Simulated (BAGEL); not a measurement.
# TiCl2O (TiOCl2) at B3LYP/def2-SVPD (density fitting with qzvpp-jkfit)

Aim: the energy change on altering one bond length of TiCl2O (TiOCl2) at B3LYP/def2-SVPD (density fitting with qzvpp-jkfit), from 2 runs. 

The results are computed with BAGEL 1.2.2.

7 further runs of the same task are left out: 5 that didn't finish, 2 set aside as unsound or not needed.

## 1. The molecule

TiCl2O: 4 atoms, total charge 0, spin state singlet. As SMILES, `[O]=[Ti]([Cl])[Cl]`. The shape comes from GFN2-xTB, which is rough for such elements, and wasn't checked as a minimum.

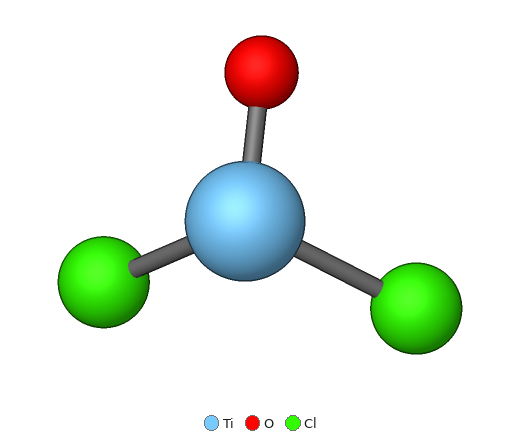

Viewed from a chosen angle; titanium blue, oxygen red, chlorine green.

## 2. A single-point energy at B3LYP/def2-SVPD (density fitting with qzvpp-jkfit)

input.json

```json
{ "bagel" : [

{
  "title" : "molecule",
  "basis" : "def2-svpd.json",
  "df_basis" : "qzvpp-jkfit",
  "angstrom" : "true",
  "geometry" : [
    { "atom" : "Ti", "xyz" : [    0.140340,   -0.004470,    0.578720 ] },
    { "atom" : "O", "xyz" : [    1.608710,   -0.021050,   -0.027370 ] },
    { "atom" : "Cl", "xyz" : [   -0.851130,    1.699370,   -0.270280 ] },
    { "atom" : "Cl", "xyz" : [   -0.897930,   -1.673840,   -0.281080 ] }
  ]
},
{ "title" : "ks", "xc_func" : "b3lyp" },
{ "title" : "print", "file" : "orbitals.molden", "orbitals" : "true" }

]}
```

The basis set def2-SVPD is read from a file made from the Basis Set Exchange's data (not shown).

Command:

```
$ BAGEL_NUM_THREADS=1 BAGEL input.json > input.out
```

Standard output:

```text
* using 1 threads per process

  ===============================================================
  ===============================================================

  *** Geometry ***

  { "atom" : "Ti", "xyz" : [      0.265204,     -0.008447,      1.093622 ] },
  { "atom" : "O", "xyz" : [      3.040021,     -0.039779,     -0.051722 ] },
  { "atom" : "Cl", "xyz" : [     -1.608403,      3.211344,     -0.510755 ] },
  { "atom" : "Cl", "xyz" : [     -1.696842,     -3.163099,     -0.531164 ] },

  Number of auxiliary basis functions:      597

  Since a DF basis is specified, we compute 2- and 3-index integrals:
    o Being stored without compression. Storage requirement is 0.059 GB

  Number of basis functions:      111
  Number of electrons      :       64

    * METHOD: MOLECULE                             1.10

  *** Kohn-Sham DFT ***

    * Removing 7126 points whose weight is below 1.00e-10
    * Grid points: 52498

  === Nuclear Repulsion ===
   336.1848842054

       - DIIS with orbital gradients will be used.

  === KS iteration (b3lyp / def2-svpd.json) ===
      0      -1802.50708852          0.10529230           0.77
      1      -1770.77580875          0.14064978           0.79
      2      -1781.57304797          0.16504154           0.71
      3      -1829.95365076          0.10974074           0.62
      4      -1839.49705542          0.08837481           0.89
      5      -1841.79597560          0.06712944           0.84
      6      -1843.09552152          0.05837123           0.77
      7      -1841.82430518          0.05496736           0.79
      8      -1844.60204267          0.02062867           0.80
      9      -1844.72523897          0.01428653           0.96
     10      -1844.85069878          0.00492551           0.76
     11      -1844.86586332          0.00077052           0.85
     12      -1844.86631190          0.00006653           0.90
     13      -1844.86631384          0.00006054           0.75
     14      -1844.86631632          0.00001104           0.89
     15      -1844.86631644          0.00000364           0.86
     16      -1844.86631645          0.00000297           0.94
     17      -1844.86631646          0.00000127           0.95
     18      -1844.86631646          0.00000061           0.99
     19      -1844.86631646          0.00000013           0.96
     20      -1844.86631646          0.00000008           0.85
     21      -1844.86631646          0.00000005           0.84
     22      -1844.86631646          0.00000001           0.99
     23      -1844.86631646          0.00000001           0.92
     24      -1844.86631646          0.00000001           1.00
    * SCF iteration converged.

    * Permanent dipole moment:
           (    0.171616,     0.005856,    -1.722774) a.u.

    * METHOD: KS                                  22.10

    * METHOD: PRINT                                0.02

  ===============================================================
```

It took 24 s on 1 thread of Intel Xeon at 2.50GHz (Skylake/Cascade Lake), shared host; peak memory 0.36 GiB.

## 3. The distorted shape at the same level

job.json

```json
{ "bagel" : [

{
  "title" : "molecule",
  "basis" : "def2-svpd.json",
  "df_basis" : "qzvpp-jkfit",
  "angstrom" : "true",
  "geometry" : [
    { "atom" : "Ti", "xyz" : [    0.437793,   -0.515642,    0.833430 ] },
    { "atom" : "O", "xyz" : [    1.906163,   -0.532222,    0.227340 ] },
    { "atom" : "Cl", "xyz" : [   -0.851130,    1.699370,   -0.270280 ] },
    { "atom" : "Cl", "xyz" : [   -0.600477,   -2.185012,   -0.026370 ] }
  ]
},
{ "title" : "ks", "xc_func" : "b3lyp" },
{ "title" : "print", "file" : "orbitals.molden", "orbitals" : "true" }

]}
```

The basis set def2-SVPD is read from a file made from the Basis Set Exchange's data (not shown).

Command:

```
$ BAGEL_NUM_THREADS=1 BAGEL job.json > job.out
```

Standard output:

```text
* using 1 threads per process

  ===============================================================
  ===============================================================

  *** Geometry ***

  { "atom" : "Ti", "xyz" : [      0.827309,     -0.974422,      1.574954 ] },
  { "atom" : "O", "xyz" : [      3.602126,     -1.005754,      0.429610 ] },
  { "atom" : "Cl", "xyz" : [     -1.608403,      3.211344,     -0.510755 ] },
  { "atom" : "Cl", "xyz" : [     -1.134737,     -4.129074,     -0.049832 ] },

  Number of auxiliary basis functions:      597

  Since a DF basis is specified, we compute 2- and 3-index integrals:
    o Being stored without compression. Storage requirement is 0.059 GB

  Number of basis functions:      111
  Number of electrons      :       64

    * METHOD: MOLECULE                             1.03

  *** Kohn-Sham DFT ***

    * Removing 6577 points whose weight is below 1.00e-10
    * Grid points: 53047

  === Nuclear Repulsion ===
   304.9800538251

       - DIIS with orbital gradients will be used.

  === KS iteration (b3lyp / def2-svpd.json) ===
      0      -1799.65383411          0.11004154           0.72
      1      -1723.25612736          0.14032149           0.91
      2      -1609.15315959          0.15051458           0.87
      3      -1830.61370662          0.08299465           0.80
      4      -1804.26480421          0.13198064           0.89
      5      -1843.70740315          0.02820343           0.99
      6      -1834.16624441          0.12865981           1.04
      7      -1844.59980580          0.01906675           0.95
      8      -1837.20725003          0.08566481           0.70
      9      -1841.88675423          0.06834730           0.71
     10      -1842.39599067          0.06318480           0.91
     11      -1844.68975843          0.01421619           0.94
     12      -1844.81509359          0.00464333           0.69
     13      -1844.81343088          0.00413563           0.85
     14      -1844.83087155          0.00033534           0.89
     15      -1844.83092810          0.00026396           0.65
     16      -1844.83096771          0.00006004           0.86
     17      -1844.83097116          0.00001801           0.87
     18      -1844.83097142          0.00000393           0.92
     19      -1844.83097143          0.00000168           0.89
     20      -1844.83097143          0.00000086           0.85
     21      -1844.83097143          0.00000028           0.76
     22      -1844.83097143          0.00000011           0.66
     23      -1844.83097143          0.00000015           0.76
     24      -1844.83097143          0.00000007           0.94
     25      -1844.83097143          0.00000003           0.81
     26      -1844.83097143          0.00000002           0.88
     27      -1844.83097143          0.00000001           0.77
    * SCF iteration converged.

    * Permanent dipole moment:
           (   -0.401466,     1.128444,    -2.078752) a.u.

    * METHOD: KS                                  24.21

    * METHOD: PRINT                                0.02

  ===============================================================
```

It took 26 s on 1 thread of Intel Xeon at 2.50GHz (Skylake/Cascade Lake), shared host; peak memory 0.36 GiB.

## 4. Summary of results

Level: B3LYP/def2-SVPD (density fitting with qzvpp-jkfit).

```
                                                           quantity           value
                                          first shape: total energy  -1844.86632 Eh
                                         first shape: dipole moment          4.40 D
                                           first shape: HOMO energy        -8.68 eV
                                           first shape: LUMO energy        -3.84 eV
                                         first shape: HOMO–LUMO gap         4.84 eV
                                      distorted shape: total energy  -1844.83097 Eh
                                     distorted shape: dipole moment          6.10 D
                                       distorted shape: HOMO energy        -7.74 eV
                                       distorted shape: LUMO energy        -4.76 eV
                                     distorted shape: HOMO–LUMO gap         2.98 eV
energy change with the Ti1–Cl3 bond stretched from 2.146 to 2.790 Å        0.962 eV
```

In words: With the Ti1–Cl3 bond stretched from 2.146 to 2.790 Å the energy rises by 0.96 eV (92.8 kJ/mol). The first shape isn't relaxed at this level, so the change isn't measured from a minimum.
